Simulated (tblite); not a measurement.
Frequency calculation, with input and output: Si₂NH₇

System: Si₂NH₇.
Method: GFN2-xTB harmonic vibrations, gas phase (tblite 0.8.0).

It belongs to a series of runs on one base structure; here: H replaced by NH2.

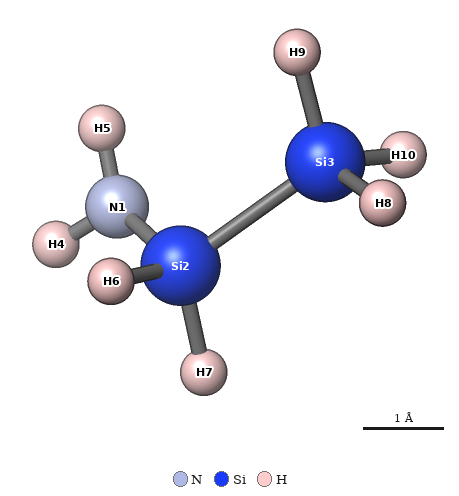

**Figure 1.** The structure (ball-and-stick view, seen at a tilt; atoms are numbered from 1 in the order of the input).

Input
```
{"job": {"kind": "ir", "xc": "GFN2-xTB", "basis": "xTB"}, "charge": 0, "multiplicity": 1}
N      1.619250     0.645932     0.409775
Si     0.550961    -0.657747     0.033645
Si    -1.582038     0.083511     0.476134
H      2.613762     0.487294     0.380929
H      1.417091     1.566120     0.053814
H      0.696008    -1.150152    -1.353743
H      1.041893    -1.745277     0.887548
H     -2.579009    -0.935542     0.132708
H     -1.948198     1.279920    -0.294107
H     -1.820836     0.430596     1.879534
```

The first line tells a small driver script what to run in tblite; the rest is the geometry in Å.

Hardware: 1 CPU thread, shared host.

Launched with:
```bash
OMP_NUM_THREADS=1 python <driver script> task.json out
```

What the program printed
```
mode    cm-1     km/mol
  1      24.7      0.13
  2     156.5      0.82
  3     217.0     15.68
  4     388.2     53.70
  5     442.5     43.69
  6     475.9      1.59
  7     482.9      8.01
  8     523.9    152.73
  9     592.2     58.80
 10     692.4    424.77
 11     787.5    728.55
 12     817.8    159.65
 13     822.2    135.55
 14     828.5     15.42
 15     854.9     72.79
 16     888.1    158.09
 17    1537.0     41.01
 18    2100.1    362.86
 19    2196.9     97.34
 20    2217.5    566.66
 21    2226.7    383.98
 22    2237.6    286.28
 23    3470.3      0.13
 24    3503.4      4.72
```

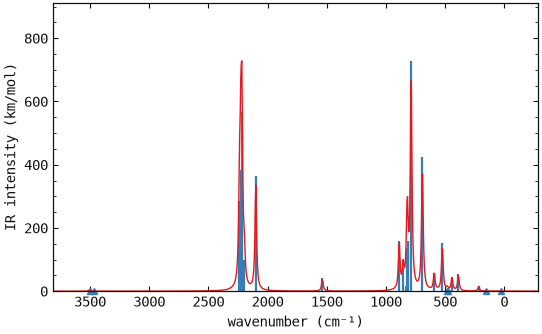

**Figure 2.** Harmonic infrared spectrum, unscaled: sticks (degenerate modes added up, dark ones marked on the axis) with a Lorentzian envelope of 16 cm⁻¹ full width, scaled to the tallest stick. 24 modes from 25 to 3503 cm⁻¹, none imaginary. The strongest line is at 788 cm⁻¹ (729 km/mol).

Summary

| quantity | value |
| --- | --- |
| outcome | converged |
| total energy | −270.6994 eV |
| zero-point energy | 40.7210 kcal/mol |
| peak memory | 0.17 GiB |

The GFN2-xTB harmonic vibrations run behind this (10 atoms in its input) took 0.18 s (wall time) on one thread of Arm Neoverse V1. The machine was shared with other jobs.
